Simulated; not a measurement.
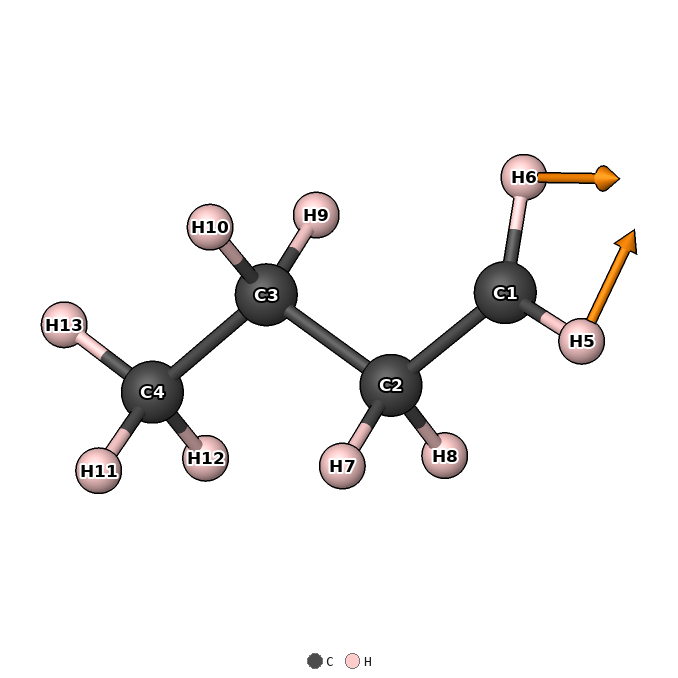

The arrows show one normal mode. State: neutral, doublet. Harmonic vibrations computed with UKS PBE0-D4/def2-TZVP at a stationary point of the same level.

Describe the motion.

Mostly angle bending.

Estimate its harmonic wavenumber.

1460 cm⁻¹; it is mode 21 of 33 counted from the lowest.

Time and hardware: a run of the PBE0-D4/def2-TZVP vibrational analysis behind this (13 atoms in its input) took 2.7 min on 4 threads of Arm Neoverse V1. The host was shared, so the time is rough. The program was a development build.
